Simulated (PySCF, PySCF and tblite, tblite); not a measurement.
# C₆H₁₁F: a path driven as ring inversion, and NMR exchange

Aim: the barrier and rate of ring inversion in C₆H₁₁F (`FC1CCCCC1`), and what it does to NMR lines.

Computed with tblite 0.8.0 (tight binding) and PySCF 2.14.0 (DFT, with response routines of our own); each step states its level. Atoms count from 0 throughout.

## 1. The starting structure

18 atoms, charge 0, multiplicity 1; geometry from: force field or distance geometry start.

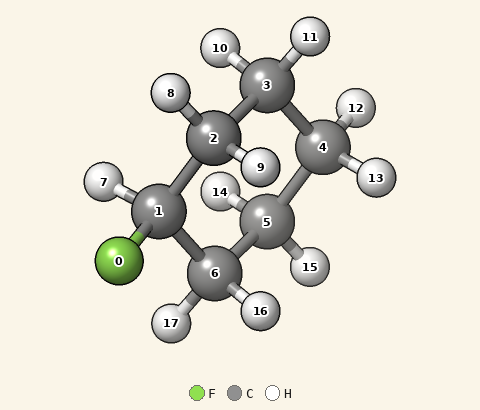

The starting geometry (fluorine green, carbon grey, hydrogen white), atoms numbered.

## 2. GFN2-xTB relaxation, start minimum

The job: settings as JSON, then the geometry in Å.

```
{"job": {"xc": "GFN2-xTB", "basis": "xTB", "kind": "relax"}, "charge": 0, "multiplicity": 1}
F      2.652400    -0.528300    -0.218900
C      1.391000    -0.294900     0.265200
C      0.966800     1.097700    -0.128600
C     -0.487700     1.382900     0.264600
C     -1.435100     0.303700    -0.258900
C     -0.994600    -1.100100     0.132900
C      0.456900    -1.364200    -0.273000
H      1.463500    -0.367800     1.370800
H      1.629800     1.839000     0.324100
H      1.066400     1.216800    -1.212700
H     -0.561900     1.405400     1.365600
H     -0.797600     2.357100    -0.094600
H     -2.453900     0.492400     0.113400
H     -1.470500     0.373800    -1.363100
H     -1.095100    -1.208300     1.223400
H     -1.650100    -1.840800    -0.317600
H      0.539500    -1.399200    -1.359500
H      0.771400    -2.358800     0.089600
```

The run is started by

```
OMP_NUM_THREADS=1 python ens_run.py task.json out
```

One launch serves the whole session.

What it wrote:

```text
step      E/eV     max force
  0    -631.65777    0.891
  1    -631.68855    0.179
  2    -631.69157    0.128
  3    -631.69440    0.103
  4    -631.69567    0.100
  5    -631.69759    0.077
  6    -631.69861    0.076
  7    -631.69974    0.093
  8    -631.70103    0.098
  9    -631.70258    0.102
 10    -631.70397    0.098
 11    -631.70522    0.091
 12    -631.70657    0.114
 13    -631.70797    0.103
 14    -631.70890    0.073
 15    -631.70925    0.027
 16    -631.70936    0.025
 17    -631.70945    0.024
 18    -631.70955    0.024
 19    -631.70962    0.017
 20    -631.70967    0.017
 21    -631.70970    0.014
 22    -631.70974    0.016
 23    -631.70977    0.012
 24    -631.70980    0.014
 25    -631.70982    0.013
 26    -631.70983    0.008
 27    -631.70984    0.006
 28    -631.70985    0.005
 29    -631.70986    0.006
 30    -631.70986    0.006
 31    -631.70986    0.004
 32    -631.70986    0.003
 33    -631.70987    0.003
```

Relaxing gained 0.052 eV and moved the atoms by 0.05 Å on average (rms).

## 3. Relaxed scan, ring torsion 2 driven

The job: settings as JSON, then the geometry in Å.

```
{"job": {"xc": "GFN2-xTB", "basis": "xTB", "coordinate": [["t", [2, 3, 4, 5], 1.0]], "kind": "drive"}, "charge": 0, "multiplicity": 1}
F      2.669940    -0.535052    -0.154425
C      1.375985    -0.295593     0.282503
C      0.948374     1.100243    -0.152947
C     -0.487789     1.364640     0.289383
C     -1.427287     0.305757    -0.281365
C     -0.986936    -1.088863     0.155390
C      0.447558    -1.360113    -0.288109
H      1.417765    -0.364382     1.378024
H      1.626361     1.840408     0.275892
H      1.023005     1.164195    -1.240657
H     -0.540330     1.346217     1.380597
H     -0.795977     2.357132    -0.043618
H     -2.448131     0.495120     0.055571
H     -1.418282     0.363438    -1.372016
H     -1.050593    -1.165312     1.243484
H     -1.650747    -1.841996    -0.272487
H      0.513895    -1.332866    -1.377895
H      0.774430    -2.346657     0.045492
```

What it wrote:

```text
point  coordinate     E/eV
  0     44.200     -631.65551
  1     30.200     -631.52914
  2     15.700     -631.38322
  3      0.600     -631.27192
  4    -14.500     -631.24095
  5    -29.600     -631.29396
  6    -44.100     -631.38889
  7    -58.100     -631.46959
```

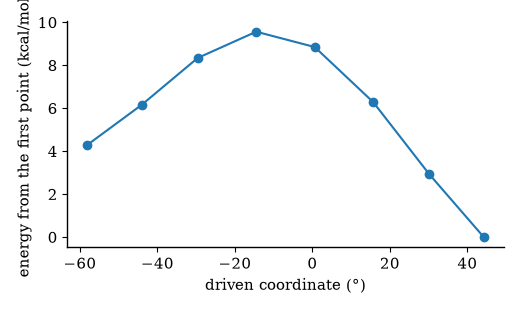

Energy along the scan.

## 4. Relaxed scan, ring torsion 5 driven

The job: settings as JSON, then the geometry in Å.

```
{"job": {"xc": "GFN2-xTB", "basis": "xTB", "coordinate": [["t", [5, 6, 1, 2], 1.0]], "kind": "drive"}, "charge": 0, "multiplicity": 1}
F      2.638804    -0.562064     0.153128
C      1.295480    -0.331950     0.408497
C      0.975298     1.137323     0.117063
C     -0.471339     1.306368    -0.358969
C     -1.377638     0.304440     0.349107
C     -1.027017    -1.129624    -0.071702
C      0.451553    -1.260537    -0.453292
H      1.160690    -0.573111     1.470605
H      1.148509     1.731943     1.015376
H      1.666209     1.489158    -0.650991
H     -0.803268     2.325500    -0.156664
H     -0.537903     1.147608    -1.436379
H     -1.251763     0.419923     1.427449
H     -2.423108     0.512420     0.117098
H     -1.258732    -1.812516     0.747332
H     -1.636226    -1.426671    -0.926648
H      0.606636    -0.992011    -1.499514
H      0.791129    -2.289071    -0.322590
```

What it wrote:

```text
point  coordinate     E/eV
  0    -52.600     -631.45143
  1    -39.000     -631.37836
  2    -25.000     -631.31520
  3    -10.700     -631.29841
  4      3.600     -631.34866
  5     17.700     -631.45058
  6     31.400     -631.56640
  7     44.700     -631.65265
  8     57.500     -631.67072
```

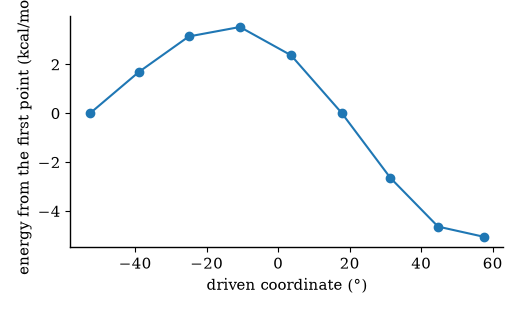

Energy along the scan.

## 5. Nudged elastic band, leg 1

The job: settings as JSON, then the geometry in Å.

```
{"job": {"xc": "GFN2-xTB", "basis": "xTB", "kind": "neb"}, "charge": 0, "multiplicity": 1}
F      2.669940    -0.535052    -0.154425
C      1.375985    -0.295593     0.282503
C      0.948374     1.100243    -0.152947
C     -0.487789     1.364640     0.289383
C     -1.427287     0.305757    -0.281365
C     -0.986936    -1.088863     0.155390
C      0.447558    -1.360113    -0.288109
H      1.417765    -0.364382     1.378024
H      1.626361     1.840408     0.275892
H      1.023005     1.164195    -1.240657
H     -0.540330     1.346217     1.380597
H     -0.795977     2.357132    -0.043618
H     -2.448131     0.495120     0.055571
H     -1.418282     0.363438    -1.372016
H     -1.050593    -1.165312     1.243484
H     -1.650747    -1.841996    -0.272487
H      0.513895    -1.332866    -1.377895
H      0.774430    -2.346657     0.045492
```

What it wrote:

```text
image   E - E0 / eV
  0       0.0000
  1       0.0854
  2       0.2871
  3       0.4401
  4       0.4469
  5       0.3100
  6       0.2210
```

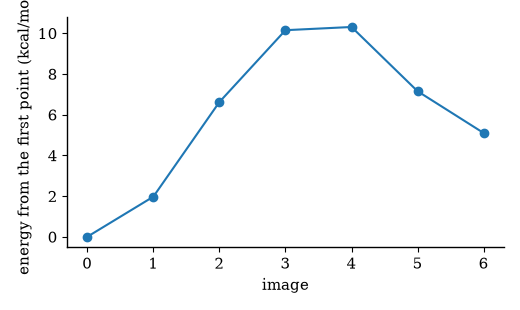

Energy along the band.

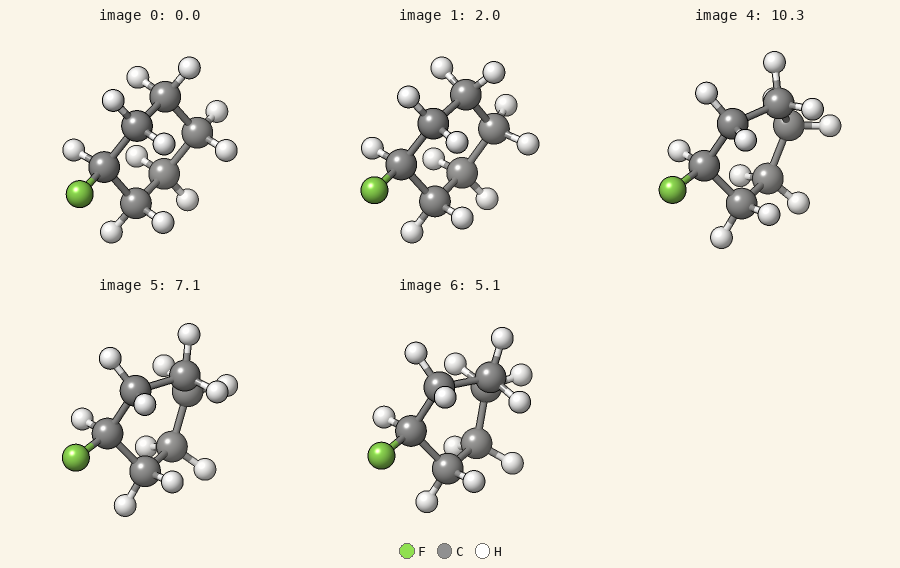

Images along the band, with energies in kcal/mol.

## 6. Saddle search, leg 1

The job: settings as JSON, then the geometry in Å.

```
{"job": {"xc": "GFN2-xTB", "basis": "xTB", "kind": "saddle"}, "charge": 0, "multiplicity": 1}
F      2.666318    -0.597741     0.192697
C      1.318815    -0.346232     0.404601
C      1.034036     1.098629     0.025366
C     -0.465750     1.407505    -0.142882
C     -1.471986     0.274066     0.146230
C     -0.968422    -1.177920     0.024990
C      0.476345    -1.281253    -0.444964
H      1.149850    -0.535904     1.472330
H      1.483798     1.765240     0.762120
H      1.548742     1.272504    -0.922380
H     -0.723559     2.239296     0.514258
H     -0.626300     1.759396    -1.162163
H     -1.869450     0.413642     1.151726
H     -2.308933     0.411818    -0.539752
H     -1.039239    -1.662299     1.001558
H     -1.611030    -1.736863    -0.656130
H      0.570477    -0.998416    -1.494536
H      0.836290    -2.305467    -0.333070
```

What it wrote:

```text
step      E/eV     max force
  0    -631.26298   0.0581
  1    -631.25121   0.0918
  2    -631.24324   0.1956
  3    -631.24812   0.0456
  4    -631.24505   0.0594
  5    -631.24407   0.0672
  6    -631.24518   0.0189
  7    -631.24652   0.0494
  8    -631.24580   0.0071
  9    -631.24665   0.0162
 10    -631.24755   0.0171
 11    -631.24853   0.0104
 12    -631.24993   0.0287
 13    -631.24911   0.0054
 14    -631.24994   0.0104
 15    -631.25081   0.0114
 16    -631.25174   0.0071
 17    -631.25308   0.0173
 18    -631.25449   0.0208
 19    -631.25597   0.0232
 20    -631.25746   0.0232
 21    -631.25899   0.0132
 22    -631.26091   0.0362
 23    -631.25982   0.0070
 24    -631.26094   0.0136
 25    -631.26201   0.0149
 26    -631.26305   0.0095
 27    -631.26432   0.0234
 28    -631.26545   0.0281
 29    -631.26645   0.0298
 30    -631.26728   0.0310
 31    -631.26805   0.0167
 32    -631.26874   0.0528
 33    -631.26842   0.0052
 34    -631.26887   0.0162
 35    -631.26931   0.0198
 36    -631.26977   0.0099
 37    -631.27039   0.0323
 38    -631.27004   0.0042
 39    -631.23861   0.7426
 40    -631.27968   0.0914
 41    -631.28010   0.0454
 42    -631.28320   0.1166
 43    -631.28174   0.0234
 44    -631.28421   0.0381
 45    -631.28698   0.0185
 46    -631.29077   0.0456
 47    -631.28856   0.0112
 48    -631.29079   0.0181
 49    -631.29304   0.0211
 50    -631.29530   0.0145
 51    -631.29828   0.0314
 52    -631.30113   0.0355
 53    -631.30373   0.0375
 54    -631.30604   0.0368
 55    -631.30875   0.0367
 56    -631.31046   0.0690
 57    -631.31180   0.0626
 58    -631.31260   0.0379
 59    -631.31321   0.0656
 60    -631.31356   0.0085
 61    -631.31364   0.0099
 62    -631.31368   0.0073
 63    -631.31369   0.0017
lowest wavenumbers (cm-1): -119.4 42.4 307.8 385.3 408.6 445.4
```

Point group Cs; 1 imaginary mode, 119i cm⁻¹, carried by F0, C2, C6, C4. It was not shown to link both ends.

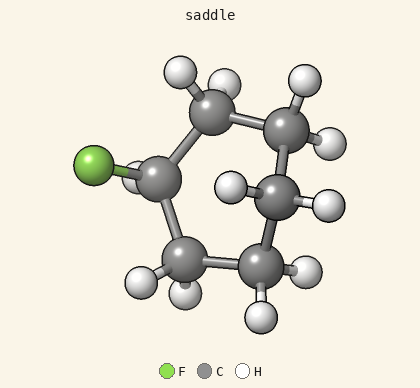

The saddle point.

## 7. Saddle search, leg 1

The job: settings as JSON, then the geometry in Å.

```
{"job": {"xc": "GFN2-xTB", "basis": "xTB", "kind": "saddle"}, "charge": 0, "multiplicity": 1}
F      2.674685    -0.597225     0.175906
C      1.327894    -0.348433     0.396263
C      1.035376     1.090221    -0.000043
C     -0.467058     1.420772    -0.094059
C     -1.484165     0.273238     0.103992
C     -0.961496    -1.175326     0.043367
C      0.478839    -1.291348    -0.436948
H      1.167906    -0.526318     1.467791
H      1.526401     1.766179     0.702032
H      1.502534     1.240384    -0.976184
H     -0.700050     2.195772     0.637205
H     -0.644489     1.864696    -1.074847
H     -1.965908     0.408920     1.073631
H     -2.266215     0.398043    -0.645963
H     -1.019389    -1.614501     1.041824
H     -1.604898    -1.767767    -0.608787
H      0.569374    -1.020047    -1.490385
H      0.830657    -2.317259    -0.314795
```

What it wrote:

```text
step      E/eV     max force
  0    -631.24095   0.0784
  1    -631.24206   0.0780
  2    -631.24359   0.0892
  3    -631.24550   0.0626
  4    -631.24725   0.0932
  5    -631.24901   0.1424
  6    -631.25279   0.0448
  7    -631.25525   0.0866
  8    -631.25419   0.0102
  9    -631.25585   0.0237
 10    -631.25757   0.0293
 11    -631.25935   0.0167
 12    -631.26147   0.0483
 13    -631.26032   0.0081
 14    -631.26158   0.0164
 15    -631.26278   0.0188
 16    -631.26392   0.0114
 17    -631.26524   0.0326
 18    -631.26451   0.0060
 19    -631.26526   0.0110
 20    -631.26595   0.0123
 21    -631.26658   0.0071
 22    -631.26731   0.0212
 23    -631.26690   0.0040
lowest wavenumbers (cm-1): -213.2 33.4 273.4 349.1 397.4 422.2
```

Point group C1; 1 imaginary mode, 213i cm⁻¹, carried by C3, H11, C2, H10. It was not shown to link both ends.

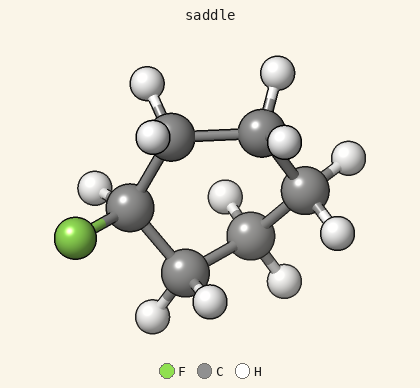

The saddle point.

## 8. Nudged elastic band, leg 2

The job: settings as JSON, then the geometry in Å.

```
{"job": {"xc": "GFN2-xTB", "basis": "xTB", "kind": "neb"}, "charge": 0, "multiplicity": 1}
F      2.638804    -0.562064     0.153128
C      1.295480    -0.331950     0.408497
C      0.975298     1.137323     0.117063
C     -0.471339     1.306368    -0.358969
C     -1.377638     0.304440     0.349107
C     -1.027017    -1.129624    -0.071702
C      0.451553    -1.260537    -0.453292
H      1.160690    -0.573111     1.470605
H      1.148509     1.731943     1.015376
H      1.666209     1.489158    -0.650991
H     -0.803268     2.325500    -0.156664
H     -0.537903     1.147608    -1.436379
H     -1.251763     0.419923     1.427449
H     -2.423108     0.512420     0.117098
H     -1.258732    -1.812516     0.747332
H     -1.636226    -1.426671    -0.926648
H      0.606636    -0.992011    -1.499514
H      0.791129    -2.289071    -0.322590
```

What it wrote:

```text
image   E - E0 / eV
  0       0.0000
  1       0.0756
  2       0.1796
  3       0.1554
  4      -0.0042
  5      -0.1533
  6      -0.1870
```

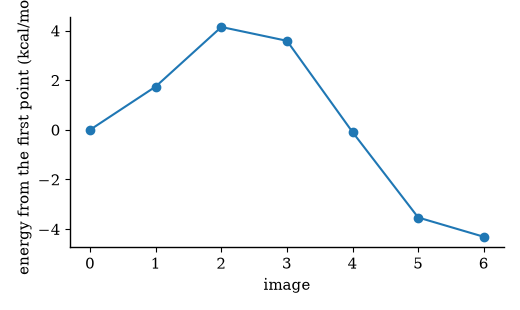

Energy along the band.

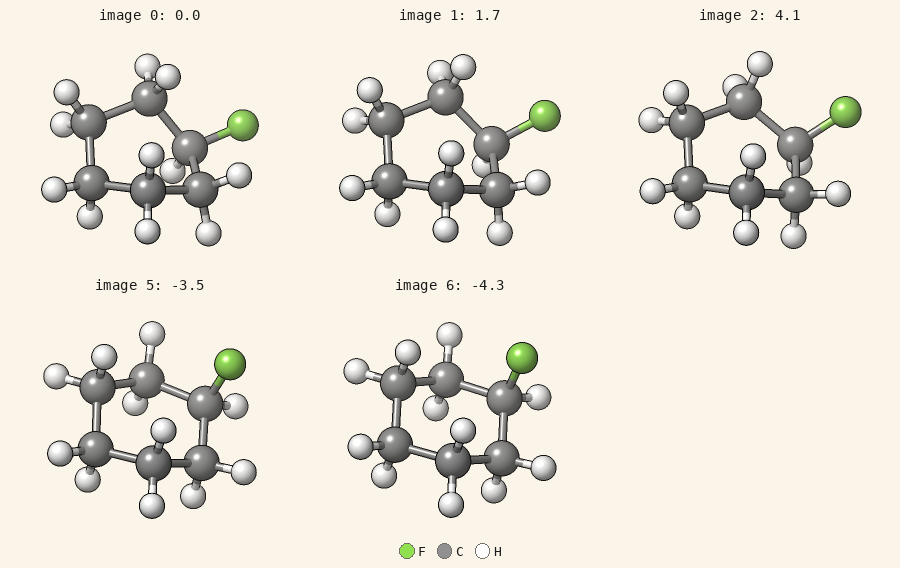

Images along the band, with energies in kcal/mol.

## 9. Saddle search, leg 2

The job: settings as JSON, then the geometry in Å.

```
{"job": {"xc": "GFN2-xTB", "basis": "xTB", "kind": "saddle"}, "charge": 0, "multiplicity": 1}
F      2.532449    -0.380818    -0.577104
C      1.413158    -0.293048     0.247363
C      0.922934     1.162053     0.233715
C     -0.475712     1.329565    -0.344790
C     -1.403672     0.328090     0.327805
C     -1.073421    -1.079517    -0.157343
C      0.435867    -1.382814    -0.226667
H      1.797405    -0.537097     1.244912
H      0.924772     1.536575     1.259542
H      1.641343     1.754544    -0.334862
H     -0.815774     2.351090    -0.166185
H     -0.466775     1.158934    -1.422401
H     -1.279235     0.395126     1.410631
H     -2.446407     0.550097     0.095372
H     -1.568555    -1.807339     0.487145
H     -1.492640    -1.200852    -1.158143
H      0.701995    -1.597004    -1.262667
H      0.652266    -2.287585     0.343675
```

What it wrote:

```text
step      E/eV     max force
  0    -631.30921   0.0497
  1    -631.30112   0.0952
  2    -631.30575   0.0340
  3    -631.30007   0.0404
  4    -631.29781   0.0483
  5    -631.29666   0.0640
  6    -631.29685   0.0000
lowest wavenumbers (cm-1): -161.2 50.4 294.3 367.3 404.0 436.6
```

Point group C1; 1 imaginary mode, 161i cm⁻¹, carried by C6, H16, H17, F0. Steps downhill from it reached both ends.

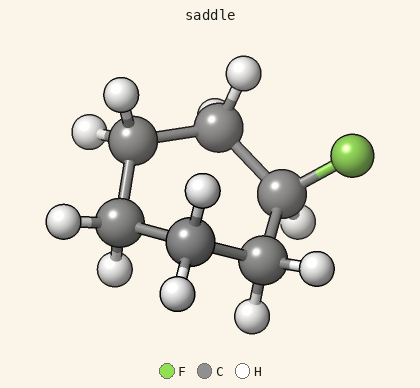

The saddle point.

## 10. Shieldings, start: PBE0/pcSseg-1 in dichloromethane

The job: settings as JSON, then the geometry in Å.

```
{"job": {"kind": "nmr", "xc": "PBE0", "basis": "pcSseg-1", "solvent": "dichloromethane", "pop": false}, "charge": 0, "multiplicity": 1}
F      2.669940    -0.535052    -0.154425
C      1.375985    -0.295593     0.282503
C      0.948374     1.100243    -0.152947
C     -0.487789     1.364640     0.289383
C     -1.427287     0.305757    -0.281365
C     -0.986936    -1.088863     0.155390
C      0.447558    -1.360113    -0.288109
H      1.417765    -0.364382     1.378024
H      1.626361     1.840408     0.275892
H      1.023005     1.164195    -1.240657
H     -0.540330     1.346217     1.380597
H     -0.795977     2.357132    -0.043618
H     -2.448131     0.495120     0.055571
H     -1.418282     0.363438    -1.372016
H     -1.050593    -1.165312     1.243484
H     -1.650747    -1.841996    -0.272487
H      0.513895    -1.332866    -1.377895
H      0.774430    -2.346657     0.045492
```

What it wrote:

```text
coarse grid: 14424 points
cycle   1  E = -334.5926727936  dE =  7.467e-01  |g| = 5.357e-01  |ddm| = 3.586e+00
cycle   2  E = -334.5736247737  dE =  1.905e-02  |g| = 6.619e-01  |ddm| = 8.735e-01
cycle   3  E = -334.6506294298  dE = -7.700e-02  |g| = 4.675e-02  |ddm| = 4.801e-01
cycle   4  E = -334.6508824918  dE = -2.531e-04  |g| = 2.828e-02  |ddm| = 4.725e-02
cycle   5  E = -334.6510448130  dE = -1.623e-04  |g| = 4.872e-03  |ddm| = 2.504e-02
cycle   6  E = -334.6510496679  dE = -4.855e-06  |g| = 8.858e-04  |ddm| = 4.761e-03
final grid: 137944 points
cycle   7  E = -334.7018836839  dE = -5.730e-05  |g| = 9.493e-03  |ddm| = 3.073e-02
cycle   8  E = -334.7018694436  dE =  1.424e-05  |g| = 1.272e-02  |ddm| = 1.795e-02
cycle   9  E = -334.7019057363  dE = -3.629e-05  |g| = 1.046e-03  |ddm| = 9.896e-03
cycle  10  E = -334.7019058954  dE = -1.591e-07  |g| = 3.258e-04  |ddm| = 9.875e-04
cycle  11  E = -334.7019059113  dE = -1.594e-08  |g| = 4.858e-05  |ddm| = 2.352e-04
cycle  12  E = -334.7019059118  dE = -4.709e-10  |g| = 1.248e-05  |ddm| = 4.826e-05
converged SCF energy = -334.7019059118

GIAO shielding tensors (ppm)
atom      isotropic    diamagn.    paramagn.     s11        s22        s33       span
  0 F      376.226     472.605     -96.378    355.353    374.619    398.706     43.353
  1 C       90.591     244.488    -153.897     52.783     71.322    147.669     94.886
  2 C      150.009     248.168     -98.158    140.544    150.258    159.226     18.683
  3 C      159.363     247.811     -88.448    152.969    154.922    170.199     17.231
  4 C      158.119     247.370     -89.251    153.754    157.739    162.865      9.111
  5 C      159.362     247.816     -88.455    152.981    154.926    170.177     17.196
  6 C      149.998     248.172     -98.175    140.551    150.249    159.194     18.643
  7 H       26.986      30.336      -3.350     23.668     28.225     29.066      5.398
  8 H       29.512      29.564      -0.052     25.162     27.832     35.541     10.379
  9 H       30.273      30.709      -0.436     27.453     28.507     34.858      7.405
 10 H       30.423      30.784      -0.361     26.637     28.424     36.208      9.571
 11 H       29.845      29.512       0.333     24.623     27.739     37.174     12.550
 12 H       30.066      29.672       0.394     25.287     27.822     37.089     11.802
 13 H       30.607      30.780      -0.173     27.068     28.345     36.408      9.340
 14 H       30.424      30.785      -0.361     26.642     28.424     36.206      9.564
 15 H       29.845      29.513       0.332     24.622     27.739     37.175     12.553
 16 H       30.273      30.711      -0.438     27.456     28.507     34.857      7.401
 17 H       29.511      29.566      -0.054     25.161     27.832     35.540     10.379
```

Wall time 67 s (1 thread of AMD EPYC, shared host); peak memory 0.99 GiB.

Key values: HOMO -8.30 eV, LUMO 1.61 eV; dipole 2.48 D.

(Continued in part 2 of 2.)
